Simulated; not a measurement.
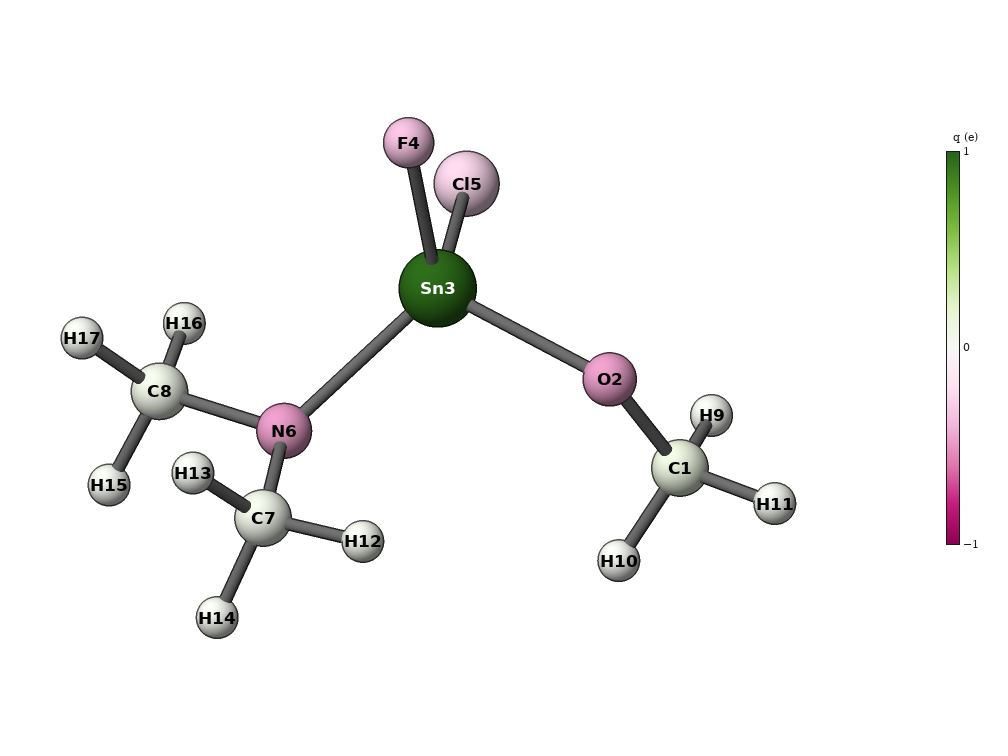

Atoms are coloured by their Mulliken charges. The geometry was computed by an optimisation with PBE-D4/def2-SVP. No frequency run is at hand to confirm it as a minimum. Properties computed with RKS PBE-D4/def2-SVP, core potentials on Sn.

Give the Mulliken charges atom by atom.

```csv
atom,value (e)
C1,0.11
O2,−0.47
Sn3,0.96
F4,−0.35
Cl5,−0.25
N6,−0.48
C7,0.07
C8,0.07
H9,0.04
H10,0.03
H11,0.04
H12,0.05
H13,0.03
H14,0.04
H15,0.04
H16,0.04
H17,0.03
```

Mulliken values depend strongly on the basis set and can even reverse the polarity of a bond.

Cost: the run behind this (17 atoms in its input) took 24 s on one NVIDIA H100 GPU, with 3 threads (processor not recorded). The GPU was shared, so the time is rough. The program was a development build.
